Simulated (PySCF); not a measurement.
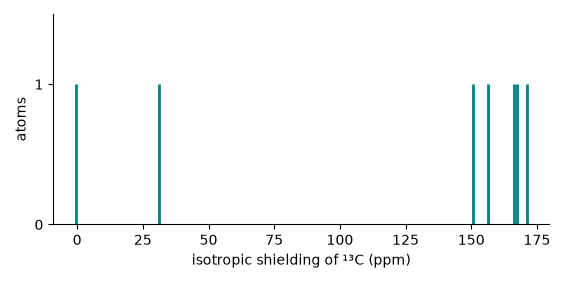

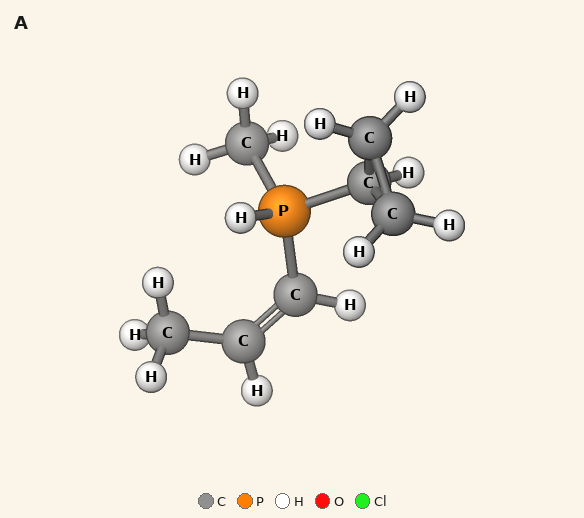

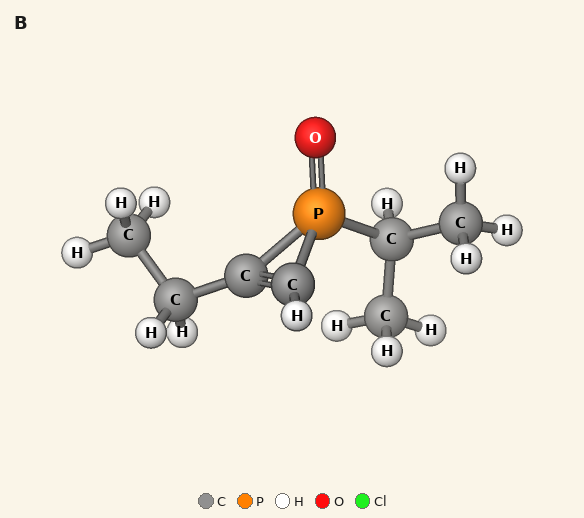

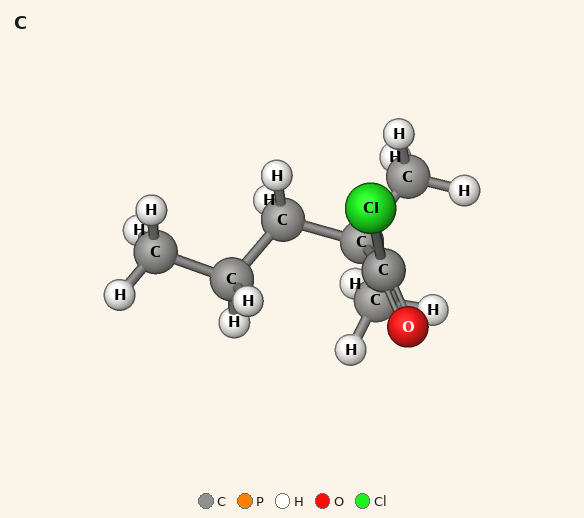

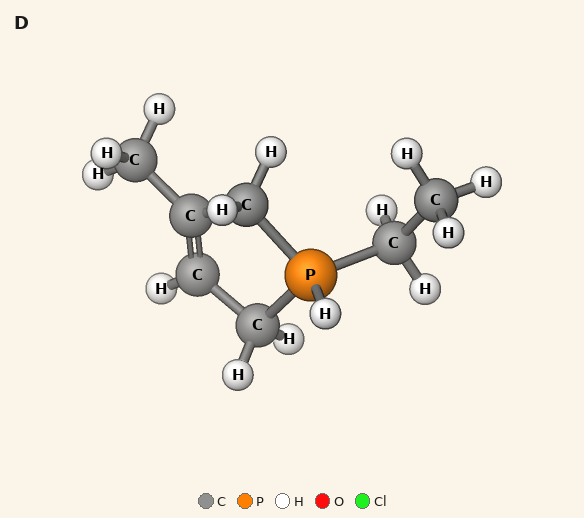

The sticks are computed shieldings of one of the molecules, for one fixed geometry (GFN2-xTB) with near-equal lines merged to their mean. Low shielding means a high chemical shift. Method: GIAO PBE0/pcSseg-1 NMR shielding, non-relativistic, gas phase (PySCF 2.14.0).

Which molecule gives this pattern?

Answer. B, `CCC1=C[P@@]1(=O)C(C)C`. Its 7 C atoms give lines at −0.6, 31.3, 150.5, 156.5, 166.2, 167.4, 171.0 ppm.

The geometry is semi-empirical. Around P such bond lengths and angles can be off by a tenth of an ångström or more and by several degrees, and values that hang on the shape move with them.

Run times: 4 timed runs behind this (PBE0/pcSseg-1 NMR shielding; inputs of 22 atoms) took 99 s to 2.7 min of wall time each, on one thread (processor not recorded).
